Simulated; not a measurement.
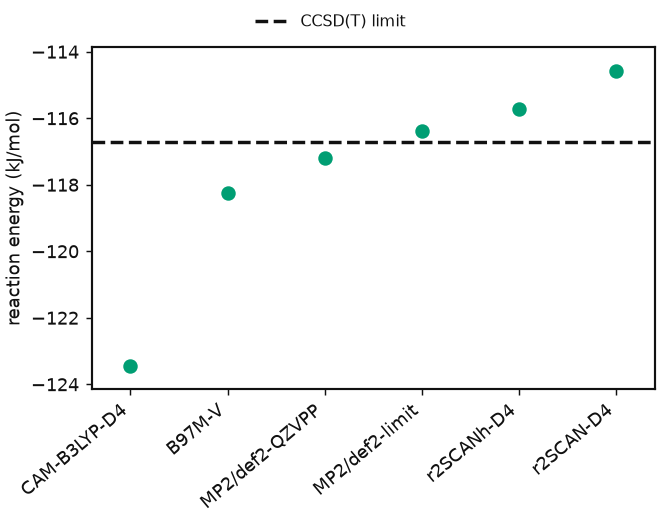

Electronic reaction energy of CH₅BClFSi (BC[SiH](F)Cl) + GeH₄O ([OH][GeH3]) → GeSiH₄OClF (F[SiH](Cl)[O][GeH3]) + CH₅B (BC) (SMILES in brackets) at several levels (functionals in def2-TZVPP unless a basis is named), isolated molecules at PBE0-D4 triple-zeta geometries, minima by their frequencies, no zero-point or thermal terms. The line is frozen-core CCSD(T) at the basis limit (MP2 extrapolated from triple and quadruple zeta, plus CCSD(T) less MP2 in a smaller set). The distance of MP2/def2-QZVPP to the limit includes basis error.

### What do zero-point energy and temperature add?

Zero-point change −0.7 kJ/mol; at 298.15 K and 1 bar the CCSD(T) limit plus thermal terms gives an enthalpy of reaction of −116.5 and a free energy of −119.9 kJ/mol (harmonic PBE0-D4 modes, ideal gas).

### Give the values.

| level | kJ/mol | less CCSD(T) limit |
| --- | --- | --- |
| CAM-B3LYP-D4 | −123.4 | −6.7 |
| B97M-V | −118.2 | −1.5 |
| MP2/def2-QZVPP | −117.2 | −0.5 |
| MP2/def2-limit | −116.4 | 0.3 |
| r2SCANh-D4 | −115.7 | 1.0 |
| r2SCAN-D4 | −114.6 | 2.1 |
| CCSD(T) limit | −116.7 | 0.0 |

Known limits of this run: no scalar relativity up to krypton; outer-core shells are correlated without core-valence functions, which makes the correlated values less sure; one conformer of each flexible molecule.
